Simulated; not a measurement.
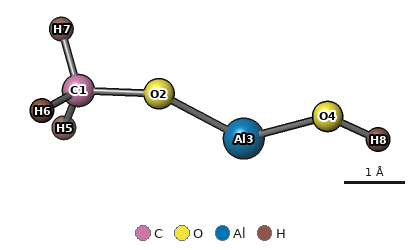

Fig. 1: The input geometry (ball-and-stick view, seen at a tilt; atoms are numbered from 1 in the order of the input). Sticks mark near contacts. Bond lengths as drawn: Al–O 1.68 to 1.70 Å, C–H 1.09 to 1.10 Å, C–O 1.39 Å and H–O 0.96 Å.

CH$_{4}$AlO$_{2}$: geometry relaxation

System: CH$_{4}$AlO$_{2}$, multiplicity 2.
Method: r2SCAN/def2-SVP, UKS.

The geometry comes from this level: PBE0-D4/def2-TZVP. Figures and captions count atoms from 1; the log counts them from 0 in places.

**Log**
```
The last accepted step is kept in runs//last_step.txt (removed where the run ends without a failure and the disk answers)
Functional definition: r2SCAN
  name "r2SCAN"
  parameter k0 = 0.174
  parameter k1 = 0.065
  parameter a1 = 4.9479
  exchange = r2scan_x(k0 = k0, k1 = k1, a1 = a1)
  correlation = r2scan_c
869 factors; their error is unknown
mean field evaluation 1: about -11773.4395 eV, gradient 5.4e1 eV
mean field evaluation 2: about -11713.7786 eV, gradient 1.2e2 eV
mean field evaluation 4: about -11784.7276 eV, gradient 7.7e0 eV
mean field evaluation 8: about -11784.9752 eV, gradient 2.0e-1 eV
mean field evaluation 16: about -11784.9372 eV, gradient 4.1e-5 eV
mean field -11784.93716246 eV, -433.0884526032 hartree, gradient 4.1e-5 eV, S^2 0.753155; 0 other end points of the search recorded, 0 dependent functions left out
the calculation of the forces begins
reference -11784.93717767 eV, -433.0884531619 hartree; 20, 19 occupied and 60, 61 virtual orbitals, 869 factors
relax step   1: F+E_penalty+E_count = -11784.93716246 eV  Δ(F+E_penalty+E_count) = +0.000e0 eV  max|allowed force component| = 3.516e-1 eV/Å  Δτ_max = 0.0000 Å  (30 SCF iters, accepted)
these checks for a lower state are left out or cut short: starts, cluster_reference, orbital_swaps, neighbouring_geometries, increment
869 factors; their error is unknown
mean field -11784.94878619 eV, -433.0888797672 hartree, gradient 2.5e-5 eV, S^2 0.753211; 0 other end points of the search recorded, 0 dependent functions left out
the calculation of the forces begins
reference -11784.94880137 eV, -433.0888803251 hartree; 20, 19 occupied and 60, 61 virtual orbitals, 869 factors
relax step   2: F+E_penalty+E_count = -11784.94878619 eV  Δ(F+E_penalty+E_count) = -1.162e-2 eV  max|allowed force component| = 2.664e-1 eV/Å  Δτ_max = 0.0198 Å  (34 SCF iters, accepted)
these checks for a lower state are left out or cut short: starts, cluster_reference, orbital_swaps, neighbouring_geometries, increment
869 factors; their error is unknown
mean field -11784.95185746 eV, -433.0889926343 hartree, gradient 1.1e-5 eV, S^2 0.753276; 0 other end points of the search recorded, 0 dependent functions left out
the calculation of the forces begins
reference -11784.95187260 eV, -433.0889931908 hartree; 20, 19 occupied and 60, 61 virtual orbitals, 869 factors
relax step   3: F+E_penalty+E_count = -11784.95185746 eV  Δ(F+E_penalty+E_count) = -3.071e-3 eV  max|allowed force component| = 5.830e-2 eV/Å  Δτ_max = 0.0177 Å  (36 SCF iters, accepted)
these checks for a lower state are left out or cut short: starts, cluster_reference, orbital_swaps, neighbouring_geometries, increment
869 factors; their error is unknown
mean field evaluation 32: about -11784.9868 eV, gradient 5.0e-1 eV
mean field -11784.95212895 eV, -433.0890026113 hartree, gradient 2.4e-5 eV, S^2 0.753274; 0 other end points of the search recorded, 0 dependent functions left out
the calculation of the forces begins
reference -11784.95214407 eV, -433.0890031672 hartree; 20, 19 occupied and 60, 61 virtual orbitals, 869 factors
relax step   4: F+E_penalty+E_count = -11784.95212895 eV  Δ(F+E_penalty+E_count) = -2.715e-4 eV  max|allowed force component| = 5.121e-2 eV/Å  Δτ_max = 0.0106 Å  (34 SCF iters, accepted)
these checks for a lower state are left out or cut short: starts, cluster_reference, orbital_swaps, neighbouring_geometries, increment
869 factors; their error is unknown
mean field -11784.95261421 eV, -433.0890204446 hartree, gradient 2.3e-5 eV, S^2 0.753282; 0 other end points of the search recorded, 0 dependent functions left out
the calculation of the forces begins
reference -11784.95262932 eV, -433.0890209996 hartree; 20, 19 occupied and 60, 61 virtual orbitals, 869 factors
relax step   5: F+E_penalty+E_count = -11784.95261421 eV  Δ(F+E_penalty+E_count) = -4.853e-4 eV  max|allowed force component| = 2.613e-2 eV/Å  Δτ_max = 0.0147 Å  (34 SCF iters, accepted)
these checks for a lower state are left out or cut short: starts, cluster_reference, orbital_swaps, neighbouring_geometries, increment
869 factors; their error is unknown
mean field -11784.95289491 eV, -433.0890307599 hartree, gradient 1.5e-5 eV, S^2 0.753290; 0 other end points of the search recorded, 0 dependent functions left out
the calculation of the forces begins
reference -11784.95291001 eV, -433.0890313150 hartree; 20, 19 occupied and 60, 61 virtual orbitals, 869 factors
relax step   6: F+E_penalty+E_count = -11784.95289491 eV  Δ(F+E_penalty+E_count) = -2.807e-4 eV  max|allowed force component| = 9.654e-3 eV/Å  Δτ_max = 0.0205 Å  (34 SCF iters, accepted)
869 factors; their error is unknown
mean field evaluation 64: about -11784.9529 eV, gradient 7.9e-2 eV
```

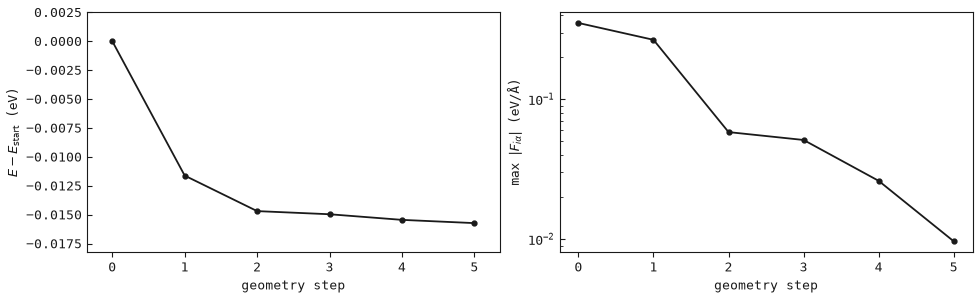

Fig. 2: Progress of the relaxation, step by step (the first geometry is step 0 here and step 1 in the log).

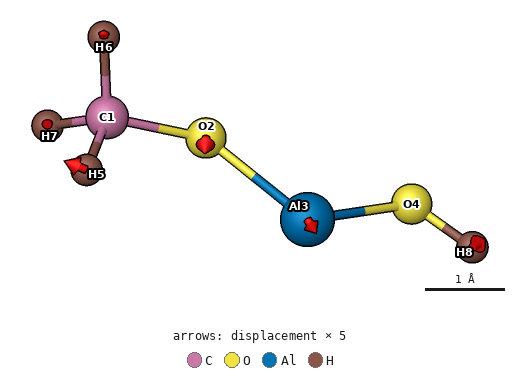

Fig. 3: The starting structure with the displacements as red arrows, magnified 5 times (ball-and-stick view, seen at a tilt). The two geometries are laid on each other by the best rigid fit. The atom that moves furthest after the best rigid fit is H5 (0.067 Å). Largest moves by element: H 0.067 Å, O 0.064 Å, Al 0.048 Å, C 0.009 Å. Among the contacts that change: O2–Al3 1.683 → 1.697 Å, Al3–O4 1.701 → 1.712 Å, C1–H5 1.097 → 1.107 Å, C1–H6 1.095 → 1.105 Å. Among the angles that change: C1–O2–Al3 139.7° → 143.6°. The energy falls by 0.016 eV in 5 geometry steps. The largest force component goes from 0.35 to 0.0097 eV/Å. (Atoms are counted from 1 in the order of the input.)

```
mean field -11784.95289491 eV, -433.0890307599 hartree, gradient 1.5e-5 eV, S^2 0.753290; 1 other end points of the search recorded, 0 dependent functions left out
the calculation of the forces begins
reference -11784.95291001 eV, -433.0890313150 hartree; 20, 19 occupied and 60, 61 virtual orbitals, 869 factors
Total energy: -11784.95291001 eV, -433.0890313150 hartree
Atom 0 at     0.294214     1.373684    -0.674135 Å, force    -0.000451    -0.004456    -0.000180 eV/Å
Atom 1 at    -0.018398     0.252887     0.090546 Å, force    -0.000573     0.003695     0.001924 eV/Å
Atom 2 at    -0.053841    -1.443845     0.075321 Å, force     0.003799    -0.001756    -0.009654 eV/Å
Atom 3 at    -0.607606    -2.200320     1.507693 Å, force    -0.002205     0.005222     0.005963 eV/Å
Atom 4 at     0.671807     1.118280    -1.682964 Å, force     0.001741    -0.001723    -0.004143 eV/Å
Atom 5 at    -0.595956     2.015674    -0.804411 Å, force    -0.004195     0.000521     0.002289 eV/Å
Atom 6 at     1.068798     1.982045    -0.172720 Å, force     0.001677    -0.000182     0.004364 eV/Å
Atom 7 at    -0.667118    -3.155304     1.604969 Å, force     0.000207    -0.001322    -0.000564 eV/Å
Dipole moment:     0.101305    -0.183628    -0.283339 e Å
```

**Trajectory as extended XYZ (Å, eV, eV/Å), 6 frames, from step=1 to step=6**
```
8
Properties=species:S:1:pos:R:3:forces:R:3 step=1 energy=-11784.93716
C     0.2927    1.3659   -0.6699   -0.0918  -0.2379   0.2355
O    -0.0358    0.2825    0.1443    0.0058   0.3516   0.0063
Al   -0.0626   -1.3996    0.0930    0.0814  -0.3207  -0.2431
O    -0.6019   -2.1919    1.4979   -0.0744   0.1075   0.2093
H     0.6612    1.0583   -1.6559    0.1185  -0.0512  -0.3150
H    -0.5854    2.0024   -0.8208   -0.2316   0.2321  -0.0682
H     1.0700    1.9715   -0.1925    0.2264   0.2245   0.1045
H    -0.6463   -3.1460    1.5482   -0.0343  -0.3059   0.0706
8
Properties=species:S:1:pos:R:3:forces:R:3 step=2 energy=-11784.94879
C     0.2933    1.3696   -0.6713   -0.0486  -0.1143   0.1248
O    -0.0337    0.2795    0.1383    0.0298   0.2664  -0.0637
Al   -0.0622   -1.4105    0.0922    0.0429  -0.1775  -0.1278
O    -0.6045   -2.2014    1.5036   -0.0417  -0.0375   0.1100
H     0.6654    1.0701   -1.6666    0.0341  -0.0112  -0.0906
H    -0.5884    2.0132   -0.8221   -0.0688   0.0670  -0.0200
H     1.0737    1.9821   -0.1914    0.0672   0.0645   0.0312
H    -0.6517   -3.1594    1.5617   -0.0148  -0.0574   0.0360
8
Properties=species:S:1:pos:R:3:forces:R:3 step=3 energy=-11784.95186
C     0.2939    1.3730   -0.6727   -0.0186  -0.0340   0.0490
O    -0.0300    0.2763    0.1280    0.0216   0.0330  -0.0583
Al   -0.0599   -1.4229    0.0869   -0.0028  -0.0035   0.0084
O    -0.6066   -2.2077    1.5076    0.0047  -0.0120  -0.0136
H     0.6683    1.0840   -1.6739   -0.0020   0.0041   0.0051
H    -0.5908    2.0189   -0.8202    0.0033  -0.0026  -0.0001
H     1.0745    1.9875   -0.1885   -0.0023  -0.0026  -0.0024
H    -0.6575   -3.1661    1.5771   -0.0040   0.0175   0.0119
8
Properties=species:S:1:pos:R:3:forces:R:3 step=4 energy=-11784.95213
C     0.2932    1.3736   -0.6706   -0.0036  -0.0512   0.0025
O    -0.0276    0.2700    0.1198    0.0097   0.0377  -0.0212
Al   -0.0572   -1.4288    0.0805   -0.0049   0.0089   0.0149
O    -0.6060   -2.2040    1.5053    0.0033  -0.0125  -0.0098
H     0.6675    1.0882   -1.6722    0.0094   0.0241  -0.0222
H    -0.5927    2.0185   -0.8177    0.0076  -0.0063   0.0180
H     1.0746    1.9869   -0.1853   -0.0184  -0.0087   0.0089
H    -0.6600   -3.1613    1.5844   -0.0031   0.0079   0.0089
8
Properties=species:S:1:pos:R:3:forces:R:3 step=5 energy=-11784.95261
C     0.2934    1.3724   -0.6717   -0.0001   0.0014   0.0010
O    -0.0238    0.2621    0.1080    0.0065  -0.0112  -0.0182
Al   -0.0544   -1.4368    0.0744   -0.0088   0.0224   0.0261
O    -0.6060   -2.2005    1.5046    0.0045  -0.0138  -0.0132
H     0.6695    1.1015   -1.6771    0.0025   0.0084  -0.0062
H    -0.5944    2.0166   -0.8107    0.0080  -0.0082   0.0077
H     1.0715    1.9842   -0.1788   -0.0120  -0.0092   0.0003
H    -0.6639   -3.1564    1.5956   -0.0007   0.0102   0.0025
8
Properties=species:S:1:pos:R:3:forces:R:3 step=6 energy=-11784.95290
C     0.2942    1.3737   -0.6741   -0.0005  -0.0045  -0.0002
O    -0.0184    0.2529    0.0905   -0.0006   0.0037   0.0019
Al   -0.0538   -1.4438    0.0753    0.0038  -0.0018  -0.0097
O    -0.6076   -2.2003    1.5077   -0.0022   0.0052   0.0060
H     0.6718    1.1183   -1.6830    0.0017  -0.0017  -0.0041
H    -0.5960    2.0157   -0.8044   -0.0042   0.0005   0.0023
H     1.0688    1.9820   -0.1727    0.0017  -0.0002   0.0044
H    -0.6671   -3.1553    1.6050    0.0002  -0.0013  -0.0006
```

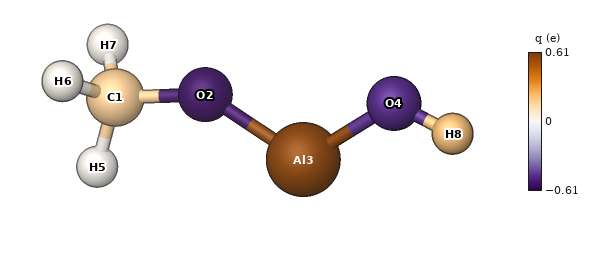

Fig. 4: Mulliken charges, as the colour of each atom (ball-and-stick view, seen at a tilt; atoms are numbered from 1 in the order of the input). By element: C +0.18, O −0.56 to −0.47, Al +0.58 and H +0.02 to +0.20 e.

The run was set up as follows.

**Input**
```yaml
crystal:
  periodic: [false, false, false]
  atoms:
    - {symbol: C, position_ang: [0.292700, 1.365900, -0.669900]}
    - {symbol: O, position_ang: [-0.035800, 0.282500, 0.144300]}
    - {symbol: Al, position_ang: [-0.062600, -1.399600, 0.093000]}
    - {symbol: O, position_ang: [-0.601900, -2.191900, 1.497900]}
    - {symbol: H, position_ang: [0.661200, 1.058300, -1.655900]}
    - {symbol: H, position_ang: [-0.585400, 2.002400, -0.820800]}
    - {symbol: H, position_ang: [1.070000, 1.971500, -0.192500]}
    - {symbol: H, position_ang: [-0.646300, -3.146000, 1.548200]}
basis:
  gaussian: {orbitals: def2-SVP}
magnetization: {spin_polarized: true, initial_magnetization: 1}
hamiltonian: {xc: {name: r2SCAN}}
relax: {}
```

Launch command:
```bash
dft run run.yaml --threads 1 --pin off --max-ram 3480MiB --events-out events.jsonl --progress --plain --runs-dir runs
```

**Summary**

```tsv
quantity	value
outcome	converged
total energy	−433.089031 hartree
basis functions	80
largest force	0.011 eV/Å
⟨S²⟩	0.753
SCF solution under orbital rotations	stable
dipole moment	1.69 D
hardware	1 thread of Arm Neoverse V1, 24 GiB of memory available, shared host
wall time	50 s
peak memory	0.21 GiB
```
